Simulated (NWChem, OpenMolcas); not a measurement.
**How methods differ on CH4F2OSi (SMILES C[Si](O)(F)F)**

The species is CH4F2OSi (9 atoms), meant as a singlet with charge 0. SMILES: `C[Si](O)(F)F`. The shape is that of a PBE0-D4/def2-TZVP optimisation. This is one conformer, not always the lowest.

```xyz
9

C    -1.1894    0.3389   -0.1622
Si    0.5801   -0.1307   -0.1925
O     1.0834   -0.4799    1.3080
F     0.8274   -1.3740   -1.1519
F     1.4719    1.0327   -0.8079
H    -1.7955   -0.4801    0.2296
H    -1.3421    1.2133    0.4733
H    -1.5401    0.5775   -1.1681
H     1.9927   -0.7439    1.4547
```

Each level gives the dipole moment (D). The values are calculated.

```tsv
level	kind	program	value (D)	CPU time
HF/cc-pVDZ	Hartree–Fock	NWChem	1.26	2.4 min
SVWN5/cc-pVDZ	LDA	NWChem	1.16	99 s
PBE/cc-pVDZ	GGA	NWChem	1.12	1.8 min
M06-L/cc-pVDZ	meta-GGA	OpenMolcas	1.18	–
r2SCAN/cc-pVDZ	meta-GGA	OpenMolcas	1.15	–
BHLYP/cc-pVDZ	global hybrid	OpenMolcas	1.22	–
M06-2X/cc-pVDZ	hybrid meta-GGA	OpenMolcas	1.16	–
PBE0/cc-pVDZ	global hybrid	OpenMolcas	1.19	–
```

The values span 1.12 to 1.26 D. Magnitudes only. Times are those of the runs behind each value, whatever else they computed, on shared processors: orders of magnitude only.

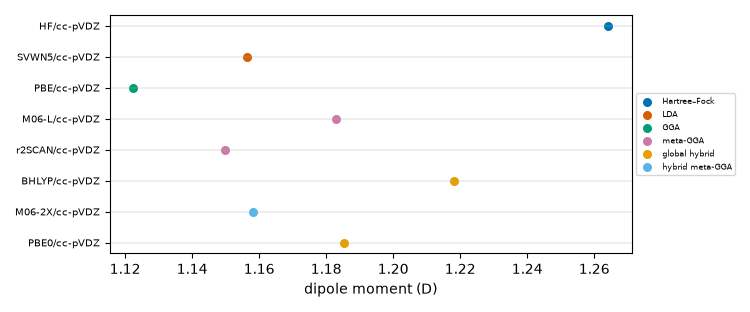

The values of the table, level by level.

Hardware used for the timed runs behind this: one thread of Intel Xeon Platinum 8259CL (Skylake/Cascade Lake). The hosts were shared with other jobs.
